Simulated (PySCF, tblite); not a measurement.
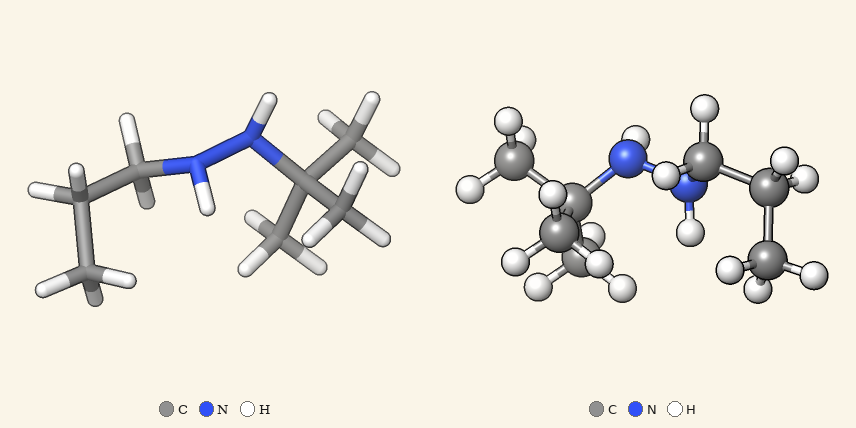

Two views of one molecule.

The computed structure is the end point of a GFN2-xTB optimisation. A GFN2-xTB frequency run at this geometry shows a minimum.

What does the picture show?

Formula C7H18N2. SMILES: `CCCNNC(C)(C)C`. It has no ring. This geometry has C1 symmetry. Coordination: 7 C tetrahedral; 2 N trigonal pyramidal.

The parts below concern this one geometry. Atoms keep their numbers from picture to picture.

## NMR shielding

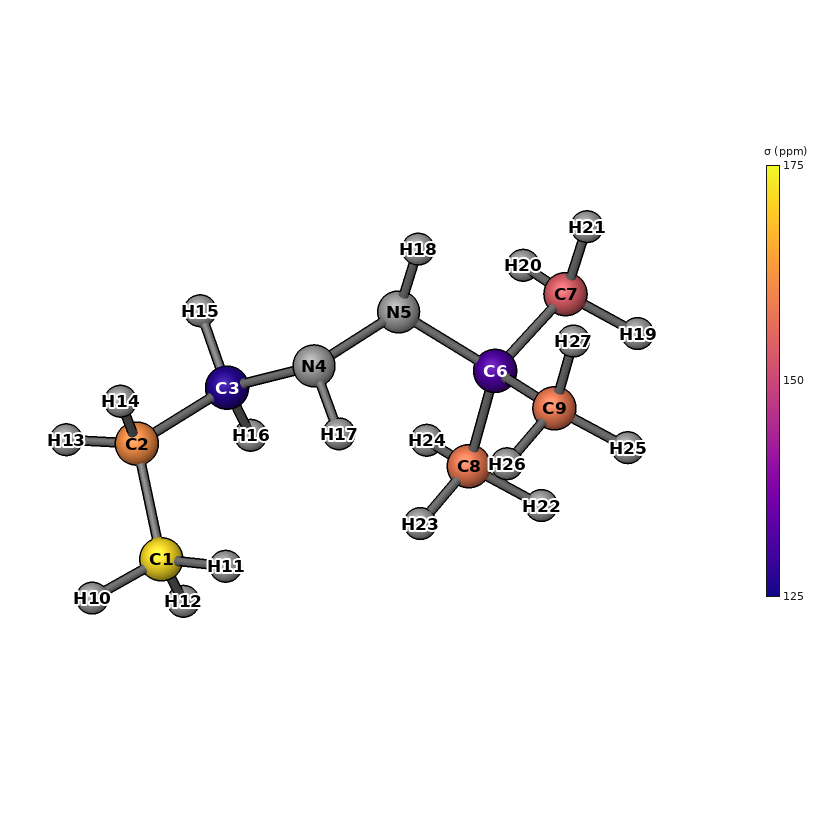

Atoms are coloured by their isotropic NMR shieldings (C only, the others grey). A GFN2-xTB frequency run at this geometry shows a minimum. Properties computed with GIAO PBE0/pcSseg-1 NMR shielding, non-relativistic, gas phase (PySCF 2.14.0).

Which C atom is the most shielded (lowest chemical shift)?

Answer. C1 (171.7 ppm).

Which C atom is the least shielded (highest chemical shift)?

Answer. C3 (127.0 ppm).

How wide is the range of C shifts?

Answer. 44.7 ppm.

Give the isotropic NMR shieldings of the C atoms atom by atom.

```csv
atom,σ (ppm)
C1,171.7
C2,161.5
C3,127.0
C6,131.6
C7,154.0
C8,158.5
C9,158.5
```

## Electronic properties

A GFN2-xTB frequency run at this geometry shows a minimum. Method: PBE0/pcSseg-1, gas phase (PySCF 2.14.0).

What does the calculation give?

- dipole moment: 1.26 D
- HOMO energy (Kohn–Sham orbital): −6.08 eV
- LUMO energy (Kohn–Sham orbital): 1.13 eV
- HOMO–LUMO gap: 7.21 eV

## Quadrupole coupling

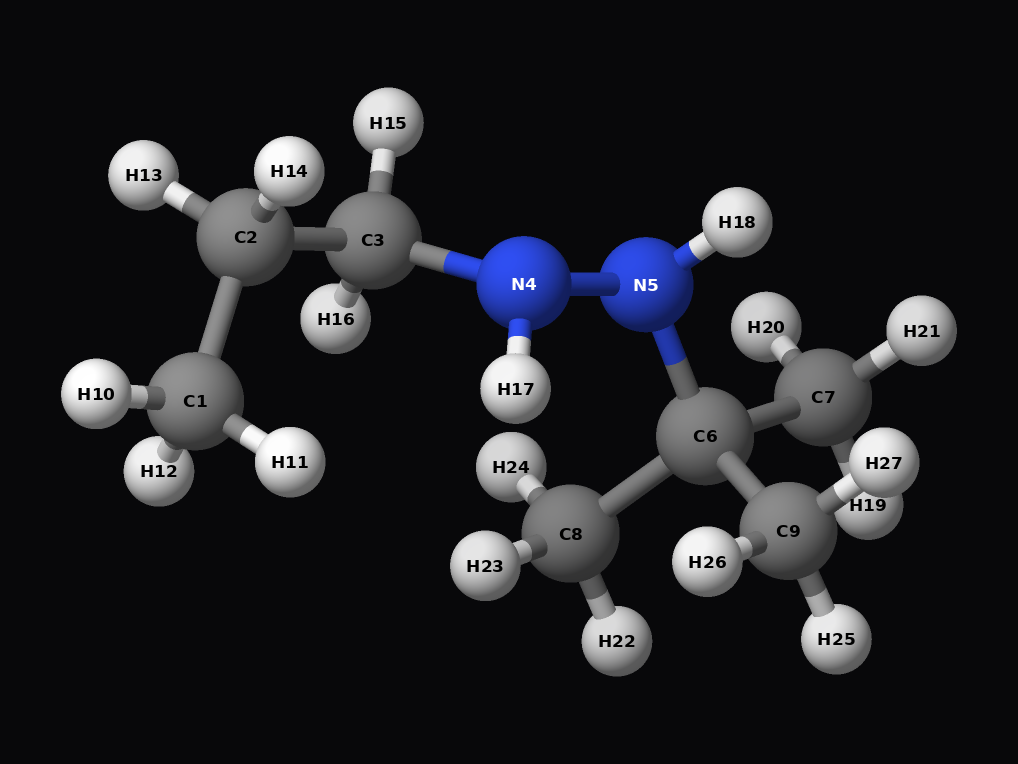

A GFN2-xTB frequency run at this geometry shows a minimum. Electric field gradients from the ground-state density, PBE0/pcSseg-1 (PySCF 2.14.0), non-relativistic apart from any core potentials.

Give the largest field-gradient component, the quadrupole coupling constant and the asymmetry for 14N at N4 (Q = 20.44 mb), 14N at N5 (Q = 20.44 mb), 2H at H10 (Q = 2.86 mb), 2H at H11 (Q = 2.86 mb), 2H at H12 (Q = 2.86 mb), 2H at H13 (Q = 2.86 mb).

| atom | V_zz (a.u.) | e²qQ/h (MHz) | η |
| --- | --- | --- | --- |
| N4 | −1.417 | −6.80 | 0.39 |
| N5 | −1.414 | −6.79 | 0.40 |
| H10 | 0.317 | 0.213 | 0.01 |
| H11 | 0.317 | 0.213 | 0.02 |
| H12 | 0.313 | 0.210 | 0.01 |
| H13 | 0.306 | 0.205 | 0.03 |

Time and hardware: one of the runs behind this, the PBE0/pcSseg-1 NMR shielding run (27 atoms in its input), took 3.1 min of wall time on one thread (processor not recorded).
